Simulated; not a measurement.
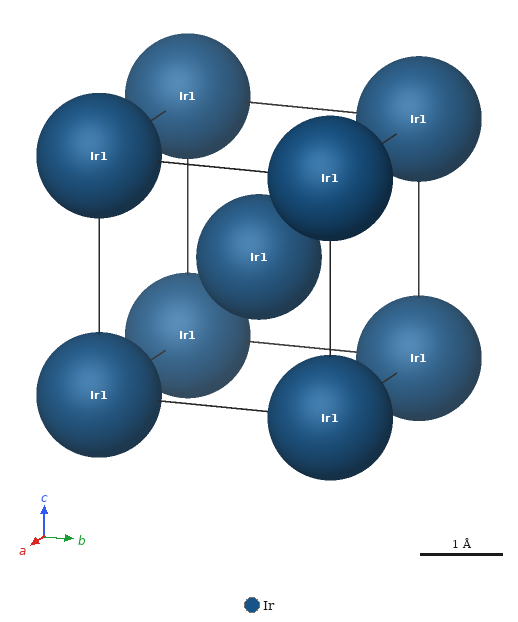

The structure (spheres-only view of the cell 2 times as large as that of the calculation, set on its symmetry axes, seen slightly off an axis; atoms are numbered from 1 in the order of the input). An atom can appear more than once, as a periodic image.

**Two runs on Ir**

System: Ir (Im-3m, 1 atom in the cell).
Method of run A: DFT PBE, scalar-relativistic, plane waves, PAW, no spin polarisation.

The structure was built on a prototype by a generator; it need not be a known phase. Text and figures count atoms from 1; the logs count them from 0 in places.

### The input, run A
```yaml
crystal:
  lattice:
    - [-1.5239058711, 1.5239058711, 1.5239058711]
    - [1.5239058711, -1.5239058711, 1.5239058711]
    - [1.5239058711, 1.5239058711, -1.5239058711]
  atoms:
    - { symbol: Ir, position: [0.0, 0.0, 0.0] }
basis:
  ecutwfc: 420
  ecutrho_ratio: 4
kpoints:
  mp_grid: { grid: [16, 16, 16] }
hamiltonian:
  xc: pbe
scf:
  occupations: { method: gaussian, width: 0.05 }
output:
  forces: true
  stress: true
  eigenvalues: true
```

Launched with:
```bash
dft run input.yaml --threads 4 --pin off --max-ram 9216MiB --backend cpu --events-out ev --progress --plain --runs-dir out
```

Hardware: 4 threads of Arm Neoverse V1, 24 GiB of memory available, shared host.

### Output, shortened to warnings, some set-up lines, iterations and results (run A)
```
Basis set: ecut = 420 eV, 249 PW (Γ), exchange–correlation on 36×36×36 points (8 copies of the dense FFT grid, shifted against one another)
Symmetry: 48 space group operations
k-points: 145 of 4096
Initial density: superposition of atomic densities (neutral atoms: chi_scale 0, normalization atom), corrected by the library's trained network
[...]
SCF iter   1: F=—  HF=-11934.607161 eV  |F-HF|=—  |Δ(HF+E_count)|=         —  Δρ=5.39e-3  dr2=1.59e-3  ethr=1.77e-3  ⟨swp⟩=5.1  Hψ=9632  notcnv=0
SCF iter   2: F=—  HF=-11934.607370 eV  |F-HF|=—  |Δ(HF+E_count)|=   2.09e-4  Δρ=2.47e-3  dr2=1.64e-4  ethr=9.36e-6  ⟨swp⟩=2.3  Hψ=3701  notcnv=0
SCF iter   3: F=—  HF=-11934.607584 eV  |F-HF|=—  |Δ(HF+E_count)|=   2.14e-4  Δρ=1.18e-3  dr2=3.59e-5  ethr=9.63e-7  ⟨swp⟩=2.0  Hψ=2509  notcnv=0
SCF iter   4: F=—  HF=-11934.607649 eV  |F-HF|=—  |Δ(HF+E_count)|=   6.46e-5  Δρ=2.88e-5  dr2=4.07e-8  ethr=2.11e-7  ⟨swp⟩=2.0  Hψ=2386  notcnv=0
SCF iter   5: F=-11934.607649 eV  HF=-11934.607649 eV  |F-HF|=2.56e-10  |Δ(HF+E_count)|=   3.70e-8  Δρ=6.81e-6  dr2=1.26e-9  ethr=2.40e-10  ⟨swp⟩=2.2  Hψ=3063  notcnv=0
SCF iter   6: F=-11934.607649 eV  HF=-11934.607649 eV  |F-HF|=1.82e-11  |Δ(HF+E_count)|=  1.00e-10  Δρ=5.78e-7  dr2=3.59e-11  ethr=7.40e-12  ⟨swp⟩=2.1  Hψ=6148  notcnv=0
SCF 1 converged in 6 iterations: F = -11934.607649 eV  dr2 = 3.59e-11
SCF converged after 6 iterations
Free energy (F): -11934.607649 eV
Harris-Foulkes:  -11934.607649 eV  (|F-HF|=1.82e-11)
Internal energy: -11934.603182 eV  (E = F + TS)
E sigma→0 (E₀):  -11934.605416 eV
Entropy (-TS):   -0.004467 eV (-4.467 meV/atom)
Fermi energy:    25.555517 eV
--- Per-component energies (eV) ---
  E_band       = -79.908564
  E_kinetic    = 625.444696
  E_local      = -1067.824594  (includes V_loc(G=0)·N_el)
  E_nonlocal   = 73.496652
  E_hartree    = 411.043810
  E_xc         = -268.342194
  E_vxc        = -300.591792  (∫ρ·V_xc dr)
  E_paw        = -9223.907750  (= ΣΔE_a)
  E_vpaw       = -232.521444  (= ΣTr[D̂ρ^β])
  E_aug_tail   = 0.000061  (compensation charges beyond the density's cutoff)
  E_ewald      = -2484.513864
  E_smearing   = -0.004467  (= −TS)
  E_closure    = -0.000000  (closes the sum)
  Σ components = -11934.607649   (vs F -11934.607649, Δ=0.00e0)
--- Forces (eV/Å), atoms counted from 1 ---
  atom   1  Ir     0.00000000     0.00000000    -0.00000000
  max |Σ_I F_I| component: 8.83e-32 eV/Å
--- Stress (GPa, compression-positive) ---
       21.684143      -0.000000      -0.000000
       -0.000000      21.684143      -0.000000
       -0.000000      -0.000000      21.684143
  P = ⅓ Tr σ = 21.6841 GPa (216.841 kbar)
```

The input of run B differs as follows (lines with − go, lines with + come):
```diff
-    - [-1.5239058711, 1.5239058711, 1.5239058711]
-    - [1.5239058711, -1.5239058711, 1.5239058711]
-    - [1.5239058711, 1.5239058711, -1.5239058711]
+    - [-1.5554140198, 1.5554140198, 1.5554140198]
+    - [1.5554140198, -1.5554140198, 1.5554140198]
+    - [1.5554140198, 1.5554140198, -1.5554140198]
```

Predict how the results change.

With the same functional and potentials, run B lies 56.2 meV per atom lower. The pressure goes from 21.68 to −0.28 GPa. The volume per atom goes from 14.16 to 15.05 Å³. The cell is scaled evenly with the atoms at fixed fractional positions, so −ΔP/Δ ln V estimates the bulk modulus midway between the two volumes: about 360 GPa. The number of SCF iterations is the same. The plane waves at Γ go from 249 to 321.

### Output, shortened to warnings, some set-up lines, iterations and results (run B)
```
Basis set: ecut = 420 eV, 321 PW (Γ), exchange–correlation on 40×40×40 points (8 copies of the dense FFT grid, shifted against one another)
Symmetry: 48 space group operations
k-points: 145 of 4096
Initial density: superposition of atomic densities (neutral atoms: chi_scale 0, normalization atom), corrected by the library's trained network
[...]
SCF iter   1: F=—  HF=-11934.662892 eV  |F-HF|=—  |Δ(HF+E_count)|=         —  Δρ=5.47e-3  dr2=1.45e-3  ethr=1.77e-3  ⟨swp⟩=5.0  Hψ=9762  notcnv=0
SCF iter   2: F=—  HF=-11934.663485 eV  |F-HF|=—  |Δ(HF+E_count)|=   5.93e-4  Δρ=2.65e-3  dr2=2.05e-4  ethr=8.55e-6  ⟨swp⟩=2.3  Hψ=3686  notcnv=0
SCF iter   3: F=—  HF=-11934.663734 eV  |F-HF|=—  |Δ(HF+E_count)|=   2.49e-4  Δρ=1.21e-3  dr2=4.11e-5  ethr=1.21e-6  ⟨swp⟩=2.0  Hψ=2520  notcnv=0
SCF iter   4: F=—  HF=-11934.663809 eV  |F-HF|=—  |Δ(HF+E_count)|=   7.50e-5  Δρ=4.71e-5  dr2=1.16e-7  ethr=2.42e-7  ⟨swp⟩=2.0  Hψ=2378  notcnv=0
SCF iter   5: F=-11934.663809 eV  HF=-11934.663809 eV  |F-HF|=4.00e-10  |Δ(HF+E_count)|=   6.04e-8  Δρ=6.47e-6  dr2=1.19e-9  ethr=6.80e-10  ⟨swp⟩=2.8  Hψ=3051  notcnv=0
SCF iter   6: F=-11934.663809 eV  HF=-11934.663809 eV  |F-HF|=4.37e-11  |Δ(HF+E_count)|=  5.64e-10  Δρ=9.57e-7  dr2=7.25e-11  ethr=7.00e-12  ⟨swp⟩=2.0  Hψ=6150  notcnv=0
SCF 1 converged in 6 iterations: F = -11934.663809 eV  dr2 = 7.25e-11
SCF converged after 6 iterations
Free energy (F): -11934.663809 eV
Harris-Foulkes:  -11934.663809 eV  (|F-HF|=4.37e-11)
Internal energy: -11934.658812 eV  (E = F + TS)
E sigma→0 (E₀):  -11934.661311 eV
Entropy (-TS):   -0.004997 eV (-4.997 meV/atom)
Fermi energy:    23.647083 eV
--- Per-component energies (eV) ---
  E_band       = -108.194288
  E_kinetic    = 622.735489
  E_local      = -1138.231504  (includes V_loc(G=0)·N_el)
  E_nonlocal   = 73.266178
  E_hartree    = 432.707747
  E_xc         = -267.320204
  E_vxc        = -299.204404  (∫ρ·V_xc dr)
  E_paw        = -9223.631712  (= ΣΔE_a)
  E_vpaw       = -232.175881  (= ΣTr[D̂ρ^β])
  E_aug_tail   = 0.000059  (compensation charges beyond the density's cutoff)
  E_ewald      = -2434.184864
  E_smearing   = -0.004997  (= −TS)
  E_closure    = 0.000000  (closes the sum)
  Σ components = -11934.663809   (vs F -11934.663809, Δ=0.00e0)
--- Forces (eV/Å), atoms counted from 1 ---
  atom   1  Ir    -0.00000000     0.00000000    -0.00000000
  max |Σ_I F_I| component: 1.09e-31 eV/Å
--- Stress (GPa, compression-positive) ---
       -0.280063       0.000000       0.000000
       -0.000000      -0.280063       0.000000
       -0.000000      -0.000000      -0.280063
  P = ⅓ Tr σ = -0.2801 GPa (-2.801 kbar)
```

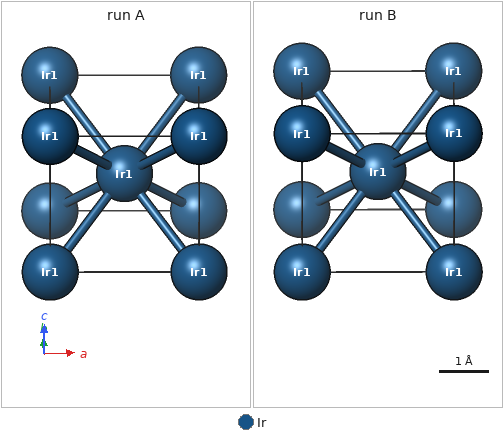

The two input geometries at one scale (ball-and-stick view of the cell 2 times as large as that of the calculation, set on its symmetry axes, seen at an oblique angle). The atoms keep their places relative to the cell (all moves are under 0.005 Å). Cell: a = b = c 3.048 → 3.111 Å (+2.1 %). Volume +6.3 %. Among the contacts that change: Ir1–Ir1 2.639 → 2.694 Å.

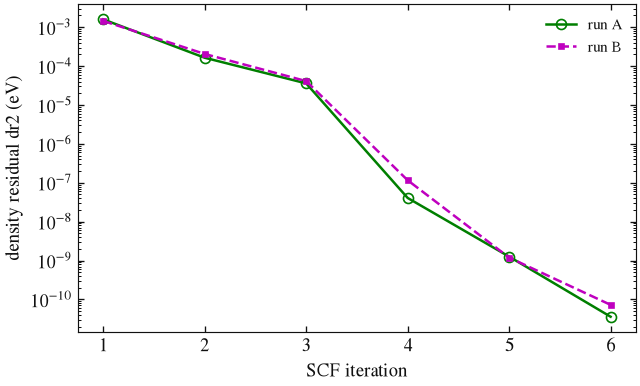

Convergence of the two runs: density residual dr2 against the SCF iteration. Run A takes 6 iterations in all, and run B takes 6.

### The two runs side by side

```tsv
quantity	run A	run B
outcome	converged	converged
free energy per atom (eV)	−11934.6076	−11934.6638
energy per atom, smearing taken to zero (eV)	−11934.6054	−11934.6613
gap on the mesh (eV)	0.00	0.00
pressure (GPa)	21.68	−0.28
volume per atom (Å³)	14.16	15.05
largest force (eV/Å)	0.000	0.000
SCF iterations	6	6
irreducible k-points	145	145
plane waves at Γ	249	321
wall time (shared host)	0.56 s	0.61 s
```

For both runs: Spin–orbit coupling is left out, which matters for Ir. For run A: The cell is under a pressure of 22 GPa at this level, so it is not at its equilibrium volume.
